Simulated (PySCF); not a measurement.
# C$_{2}$H$_{7}$NSSi$_{2}$ (SMILES CS[SiH2][SiH2]C#N): what the fields show

```xyz
13

C    -2.9261    0.2402   -0.2593
S    -1.5374   -0.6607   -1.0029
Si    0.1032    0.2571    0.0456
Si    2.0163   -0.7533   -0.7630
C     3.3973    0.0515    0.1997
N     4.2253    0.5635    0.8047
H    -2.8296    1.3004   -0.4735
H    -2.9397    0.0687    0.8129
H    -3.8322   -0.1506   -0.7107
H    -0.1755    0.0625    1.4717
H    -0.0157    1.6962   -0.2072
H     2.1633   -2.1860   -0.4919
H     2.3465   -0.4889   -2.1664
```

Geometry: GFN2-xTB.

Computed with PBE0/def2-SVPD, SCF density, gas phase in PySCF 2.14.0.

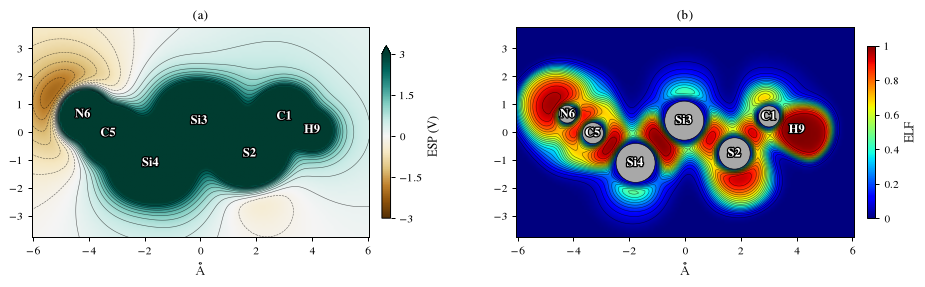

Figure 1. (a) molecular electrostatic potential; (b) electron localisation function on the plane of atoms Si3, Si4 and C5. Grey discs cover the atomic cores in the ELF map.

### Read the bonding off the picture.

The plane passes through C, S, Si, N and H nuclei.
C–N (1.15 Å): the ELF peaks at about 0.85 between the atoms: a multiple bond.
C–S (1.81 Å): the ELF peaks at about 0.90 between the atoms; a shared electron pair.
C–Si (1.87 Å): the ELF peaks at about 1 between the atoms: a covalent bond.
Si–S (2.15 Å): the ELF peaks at about 0.90 between the atoms, as expected for a shared electron pair.
Si–Si (2.31 Å): the ELF peaks at about 1 between the atoms; a covalent bond.
The ELF also peaks beside S2 and N6, away from the bonds: lone-pair regions.
In this plane, outside the dense part of the molecule, the potential is most negative (−2.1 V) near N6.

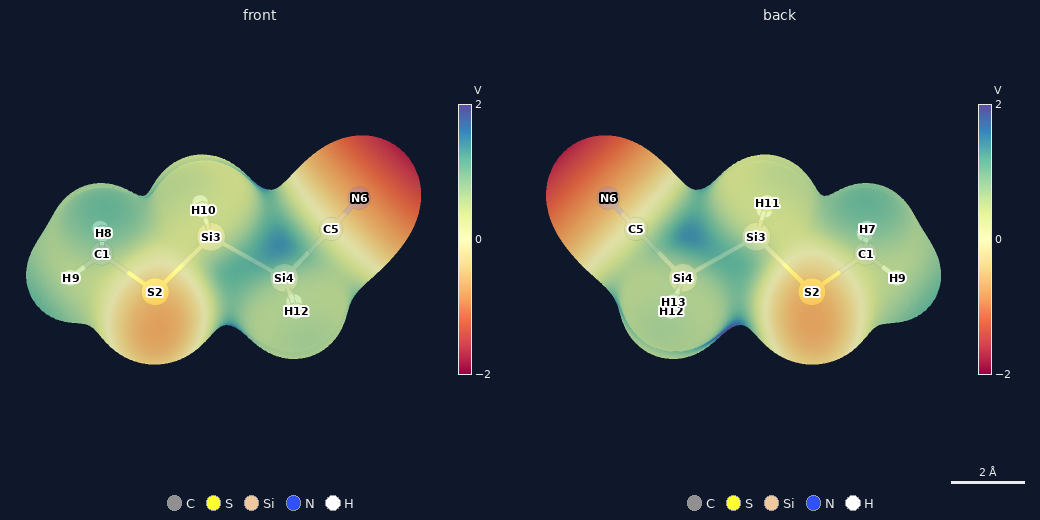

Figure 2. The molecular electrostatic potential painted on the density surface at 0.002 e/bohr³, seen from the front and from behind; red is negative and blue positive.

### Which sites attract a positive test charge, and which a negative one?

A positive charge is drawn to the negative regions and a negative charge to the positive ones. The most negative region (about −1.7 V) lies over N6, the most positive (about +1.9 V) over Si4. N6 is a likely acceptor of a hydrogen bond.

### How polar is the molecule by this calculation?

Its dipole moment is 3.72 D.

Cost: the TDDFT PBE0/def2-SVPD run behind this (13 atoms in its input) took 86 s of wall time on one thread of Intel Xeon at 2.5 GHz, with a peak memory of 0.77 GiB. The host was shared with other jobs.
